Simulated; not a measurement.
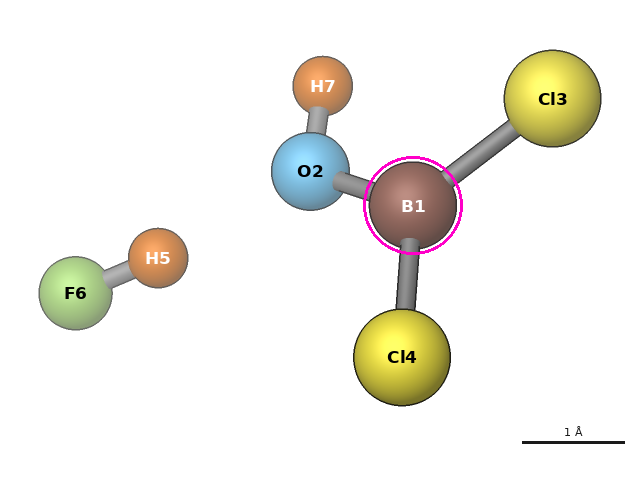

Orthographic view. Atoms fade into the background with distance from the viewer. The computed structure is the end point of a PBE0-D4/def2-TZVP optimisation.

Question: Which atoms are bonded to the circled atom?

Answer: The circled atom is B1; it is bonded to O2, Cl3, Cl4.

Question: Which two atoms are farthest apart in space?

Answer: Cl3 and F6, 5.37 Å.

Question: Which atom is nearest the viewer?

Answer: Cl4, 1.4 Å in front of the mean position.

Question: Of B1 and O2, which is nearer the viewer?

Answer: B1; the bond to O2 points away from the viewer, so it looks shorter than its 1.35 Å.

The PBE0-D4/def2-TZVP run behind this (7 atoms in its input) took 52 s of wall time on 4 threads of Arm Neoverse V2. The host was shared with other jobs. The program was a development build.
